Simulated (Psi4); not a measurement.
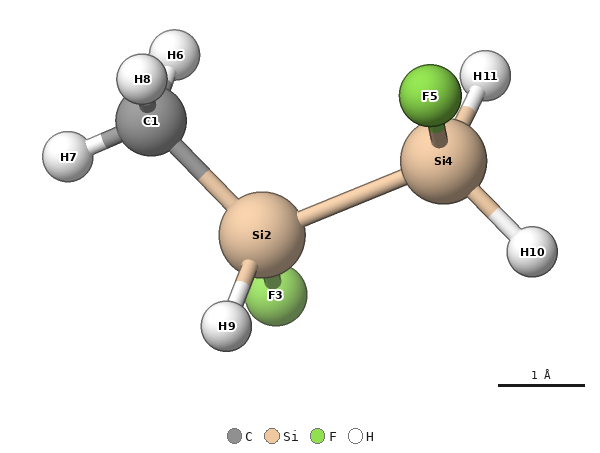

The structure as given in the input (ball-and-stick view, seen at a tilt; atoms are numbered from 1 in the order of the input). Bond lengths as drawn: C–H 1.09 Å, C–Si 1.86 Å, F–Si 1.61 Å, H–Si 1.49 Å and Si–Si 2.36 Å.

## Run report: CH6F2Si2, energy and gradient calculation

System: CH6F2Si2, SMILES C[SiH](F)[SiH2]F.
Method: HF/cc-pVDZ, RHF (Psi4 1.11).

The geometry comes from this level: PBE0-D4/def2-TZVP.

Input (job.py):
```python
import psi4

psi4.set_memory(1600000000)
psi4.set_num_threads(1)
psi4.core.set_output_file('ch6f2si2.out', False)

molecule = psi4.geometry("""
0 1
C     -1.172300    -0.839300     0.962300
Si     0.466800     0.003600     0.729000
F      1.654500    -1.044300     1.022200
Si     0.760000     0.771600    -1.478500
F     -0.457100     1.771400    -1.814600
H     -1.281100    -1.689700     0.285600
H     -1.285000    -1.195600     1.988900
H     -1.982400    -0.134000     0.754700
H      0.620900     1.121300     1.699400
H      2.029400     1.521500    -1.666500
H      0.711500    -0.343500    -2.462100
symmetry c1
""")

psi4.set_options({
    'basis': 'cc-pVDZ',
    'reference': 'rhf',
    'scf_type': 'df',
    'soscf': True,
})

energy_value = psi4.gradient('scf')
print('gradient / Eh bohr^-1')
print(energy_value.np.round(6))
```

Hardware: 1 thread of Intel Xeon (Granite Rapids), 12 GiB of memory available, shared host.

Run as:
```bash
python job.py
```

The program's output:
```
gradient() will perform analytic gradient computation.

   => Loading Basis Set <=

    Name: CC-PVDZ
    Role: ORBITAL
    Keyword: BASIS

         ---------------------------------------------------------
                                   SCF
                              RHF Reference
                        1 Threads,   1525 MiB Core
         ---------------------------------------------------------

  ==> Geometry <==

    Molecular point group: c1
    Full point group: C1

    Geometry (in Angstrom), charge = 0, multiplicity = 1:

       Center              X                  Y                   Z               Mass
    ------------   -----------------  -----------------  -----------------  -----------------
         C           -1.545586497879    -1.059878086058     1.175436210427    12.000000000000
         SI           0.093513502121    -0.216978086058     0.942136210427    27.976926534650
         F            1.281213502121    -1.264878086058     1.235336210427    18.998403162730
         SI           0.386713502121     0.551021913942    -1.265363789573    27.976926534650
         F           -0.830386497879     1.550821913942    -1.601463789573    18.998403162730
         H           -1.654386497879    -1.910278086058     0.498736210427     1.007825032230
         H           -1.658286497879    -1.416178086058     2.202036210427     1.007825032230
         H           -2.355686497879    -0.354578086058     0.967836210427     1.007825032230
         H            0.247613502121     0.900721913942     1.912536210427     1.007825032230
         H            1.656113502121     1.300921913942    -1.453363789573     1.007825032230
         H            0.338213502121    -0.564078086058    -2.248963789573     1.007825032230

  Running in c1 symmetry.

  Rotational constants: A =      0.15726  B =      0.05801  C =      0.04644 [cm^-1]
  Rotational constants: A =   4714.41871  B =   1739.05974  C =   1392.13750 [MHz]
  Nuclear repulsion =  299.558838826951671

  Charge       = 0
  Multiplicity = 1
  Electrons    = 58
  Nalpha       = 29
  Nbeta        = 29

  ==> Algorithm <==

  SCF Algorithm Type is DF.
  DIIS enabled.
  MOM disabled.
  Fractional occupation disabled.
  Guess Type is SAD.
  Energy threshold   = 1.00e-08
  Density threshold  = 1.00e-08
  Integral threshold = 1.00e-12

  ==> Primary Basis <==

  Basis Set: CC-PVDZ
    Blend: CC-PVDZ
    Number of shells: 52
    Number of basis functions: 108
    Number of Cartesian functions: 113
    Spherical Harmonics?: true
    Max angular momentum: 2

   => Loading Basis Set <=

    Name: (CC-PVDZ AUX)
    Role: JKFIT
    Keyword: DF_BASIS_SCF

  ==> Integral Setup <==

  DFHelper Memory: AOs need 0.053 GiB; user supplied 1.118 GiB.
  SCF_SUBTYPE=INCORE selected. In-core MEM_DF algorithm will be used.
  Using in-core AOs.

  ==> MemDFJK: Density-Fitted J/K Matrices <==

    J tasked:                   Yes
    K tasked:                   Yes
    wK tasked:                   No
    Memory [MiB]:              1144
    Algorithm:                 Core
    Schwarz Cutoff:           1E-12
    Mask sparsity (%):       3.1207
    Fitting Condition:        1E-10

   => Auxiliary Basis Set <=

  Basis Set: (CC-PVDZ AUX)
    Blend: CC-PVDZ-JKFIT
    Number of shells: 198
    Number of basis functions: 572
    Number of Cartesian functions: 653
    Spherical Harmonics?: true
    Max angular momentum: 3

  Minimum eigenvalue in the overlap matrix is 6.9441327343E-03.
  Reciprocal condition number of the overlap matrix is 1.3593237218E-03.
    Using symmetric orthogonalization.

  ==> Pre-Iterations <==

  SCF Guess: Superposition of Atomic Densities via on-the-fly atomic UHF (no occupation information).

   -------------------------
    Irrep   Nso     Nmo
   -------------------------
     A        108     108
   -------------------------
    Total     108     108
   -------------------------

  ==> Iterations <==

                           Total Energy        Delta E     RMS |[F,P]|

   @DF-RHF iter SAD:  -817.10873552389603   -8.17109e+02   0.00000e+00
   @DF-RHF iter   1:  -818.10326521762772   -9.94530e-01   4.46721e-03 DIIS/ADIIS
   @DF-RHF iter   2:  -818.19659809626432   -9.33329e-02   2.48653e-03 DIIS/ADIIS
   @DF-RHF iter   3:  -818.22256154796469   -2.59635e-02   3.71100e-04 SOSCF, nmicro=5
   @DF-RHF iter   4:  -818.22419515926481   -1.63361e-03   2.22308e-06 SOSCF, nmicro=5
   @DF-RHF iter   5:  -818.22419521038762   -5.11228e-08   5.14730e-08 SOSCF, nmicro=5
   @DF-RHF iter   6:  -818.22419521040649   -1.88720e-11   1.32837e-09 SOSCF, nmicro=conv
  Energy and wave function converged.

  ==> Post-Iterations <==

    Orbital Energies [Eh]
    ---------------------

    Doubly Occupied:

       1A    -68.828644     2A    -68.826467     3A    -26.285560
       4A    -26.284382     5A    -11.230909     6A     -6.174559
       7A     -6.172496     8A     -4.282120     9A     -4.280124
      10A     -4.279810    11A     -4.279588    12A     -4.277693
      13A     -4.277557    14A     -1.585211    15A     -1.584222
      16A     -0.968188    17A     -0.782449    18A     -0.743491
      19A     -0.666373    20A     -0.664416    21A     -0.661780
      22A     -0.660004    23A     -0.628180    24A     -0.594723
      25A     -0.574046    26A     -0.562383    27A     -0.490634
      28A     -0.466709    29A     -0.406051

    Virtual:

      30A      0.098768    31A      0.138974    32A      0.189416
      33A      0.200102    34A      0.207172    35A      0.216887
      36A      0.245006    37A      0.245783    38A      0.267101
      39A      0.290386    40A      0.375413    41A      0.409864
      42A      0.439223    43A      0.445308    44A      0.469529
      45A      0.487378    46A      0.535552    47A      0.561738
      48A      0.584534    49A      0.588692    50A      0.617025
      51A      0.644855    52A      0.649416    53A      0.668950
      54A      0.699775    55A      0.715298    56A      0.768878
      57A      0.783565    58A      0.833476    59A      0.873697
      60A      0.887034    61A      0.931505    62A      0.996456
      63A      1.052185    64A      1.081920    65A      1.102067
      66A      1.146306    67A      1.300338    68A      1.327169
      69A      1.354571    70A      1.498988    71A      1.574144
      72A      1.583505    73A      1.590954    74A      1.601079
      75A      1.630365    76A      1.657977    77A      1.666723
      78A      1.736238    79A      1.755823    80A      1.765666
      81A      1.802462    82A      1.859258    83A      1.887987
      84A      1.907604    85A      1.919152    86A      2.005976
      87A      2.035467    88A      2.160966    89A      2.216885
      90A      2.220817    91A      2.288703    92A      2.411712
      93A      2.418561    94A      2.589615    95A      2.626220
      96A      2.745272    97A      2.794998    98A      2.803579
      99A      3.989674   100A      3.992278   101A      3.996262
     102A      3.999347   103A      4.033426   104A      4.057006
     105A      4.075179   106A      4.085057   107A      4.263129
     108A      4.308352

    Final Occupation by Irrep:
              A
    DOCC [    29 ]
    NA   [    29 ]
    NB   [    29 ]

  @DF-RHF Final Energy:  -818.22419521040649

   => Energetics <=

    Nuclear Repulsion Energy =            299.5588388269516713
    One-Electron Energy =               -1732.5285285268373627
    Two-Electron Energy =                 614.7454944894792561
    Total Energy =                       -818.2241952104064922

Computation Completed

Properties will be evaluated at   0.000000,   0.000000,   0.000000 [a0]

Properties computed using the SCF density matrix

 Multipole Moments:

 ------------------------------------------------------------------------------------
     Multipole            Electronic (a.u.)      Nuclear  (a.u.)        Total (a.u.)
 ------------------------------------------------------------------------------------

 L = 1.  Multiply by 2.5417464519 to convert [e a0] to [Debye]
 Dipole X            :          3.3538207           -3.6269832           -0.2731625
 Dipole Y            :          2.0073952           -2.1781531           -0.1707579
 Dipole Z            :         -1.9355349            2.0996751            0.1641401
 Magnitude           :                                                    0.3615495

 ------------------------------------------------------------------------------------

	total time  =          2 seconds =       0.03 minutes

         ------------------------------------------------------------
                                   SCF GRAD
         ------------------------------------------------------------

  ==> Geometry <==

    Molecular point group: c1
    Full point group: C1

    Geometry (in Angstrom), charge = 0, multiplicity = 1:

       Center              X                  Y                   Z               Mass
    ------------   -----------------  -----------------  -----------------  -----------------
         C           -1.545586497879    -1.059878086058     1.175436210427    12.000000000000
         SI           0.093513502121    -0.216978086058     0.942136210427    27.976926534650
         F            1.281213502121    -1.264878086058     1.235336210427    18.998403162730
         SI           0.386713502121     0.551021913942    -1.265363789573    27.976926534650
         F           -0.830386497879     1.550821913942    -1.601463789573    18.998403162730
         H           -1.654386497879    -1.910278086058     0.498736210427     1.007825032230
         H           -1.658286497879    -1.416178086058     2.202036210427     1.007825032230
         H           -2.355686497879    -0.354578086058     0.967836210427     1.007825032230
         H            0.247613502121     0.900721913942     1.912536210427     1.007825032230
         H            1.656113502121     1.300921913942    -1.453363789573     1.007825032230
         H            0.338213502121    -0.564078086058    -2.248963789573     1.007825032230

  Nuclear repulsion =  299.558838826951671

  ==> Basis Set <==

  Basis Set: CC-PVDZ
    Blend: CC-PVDZ
    Number of shells: 52
    Number of basis functions: 108
    Number of Cartesian functions: 113
    Spherical Harmonics?: true
    Max angular momentum: 2

  ==> DFJKGrad: Density-Fitted SCF Gradients <==

    Gradient:                    1
    J tasked:                  Yes
    K tasked:                  Yes
    wK tasked:                  No
    Integrals threads:           1
    Memory [MiB]:             1144
    Schwarz Cutoff:          1E-12
    Fitting Condition:       1E-10

   => Auxiliary Basis Set <=

  Basis Set: (CC-PVDZ AUX)
    Blend: CC-PVDZ-JKFIT
    Number of shells: 198
    Number of basis functions: 572
    Number of Cartesian functions: 653
    Spherical Harmonics?: true
    Max angular momentum: 3

  -Total Gradient:
     Atom            X                  Y                   Z
    ------   -----------------  -----------------  -----------------
       1        0.005778150174     0.003129594914    -0.001106598434
       2        0.013311710134    -0.019941909872     0.001643804797
       3       -0.017842733476     0.015873672351    -0.004242769302
       4       -0.021536827490     0.015111098483    -0.000685104125
       5        0.018434626131    -0.015032747806     0.004950008308
       6        0.000193838902     0.000498602185    -0.000107237615
       7        0.000212356077     0.000419663604    -0.000082782258
       8        0.000118177700    -0.000013517612    -0.000054219123
       9       -0.000401024726     0.000875727143     0.000607932753
      10        0.001207281091     0.000075564613    -0.000254119319
      11        0.000524445490    -0.000995748002    -0.000668915678

	total time  =          1 seconds =       0.02 minutes
```

Standard output:
```
gradient / Eh bohr^-1
[[ 5.7780e-03  3.1300e-03 -1.1070e-03]
 [ 1.3312e-02 -1.9942e-02  1.6440e-03]
 [-1.7843e-02  1.5874e-02 -4.2430e-03]
 [-2.1537e-02  1.5111e-02 -6.8500e-04]
 [ 1.8435e-02 -1.5033e-02  4.9500e-03]
 [ 1.9400e-04  4.9900e-04 -1.0700e-04]
 [ 2.1200e-04  4.2000e-04 -8.3000e-05]
 [ 1.1800e-04 -1.4000e-05 -5.4000e-05]
 [-4.0100e-04  8.7600e-04  6.0800e-04]
 [ 1.2070e-03  7.6000e-05 -2.5400e-04]
 [ 5.2400e-04 -9.9600e-04 -6.6900e-04]]
```

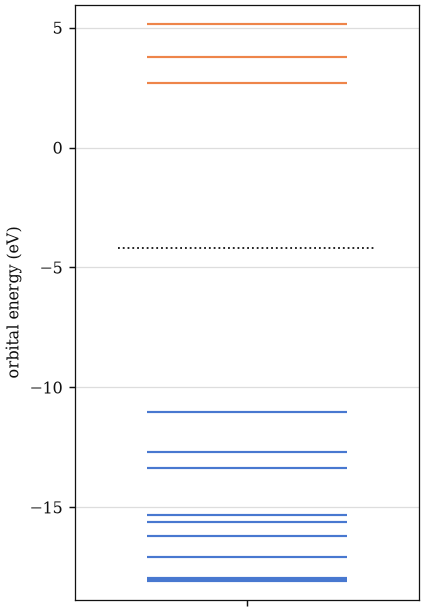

Orbital energies near the frontier; the dotted line parts filled from empty levels, and levels within 0.02 eV of each other stand side by side. Highest filled −11.05 eV, lowest empty 2.69 eV, 13.74 eV apart.

Key numbers:

| quantity | value |
| --- | --- |
| outcome | converged |
| total energy | −818.224195 hartree |
| basis functions | 108 |
| largest force | 1.353 eV/Å |
| HOMO | −11.05 eV |
| LUMO | 2.69 eV |
| dipole moment | 0.92 D |
| wall time | 3.9 s |
| peak memory | 0.3 GiB |
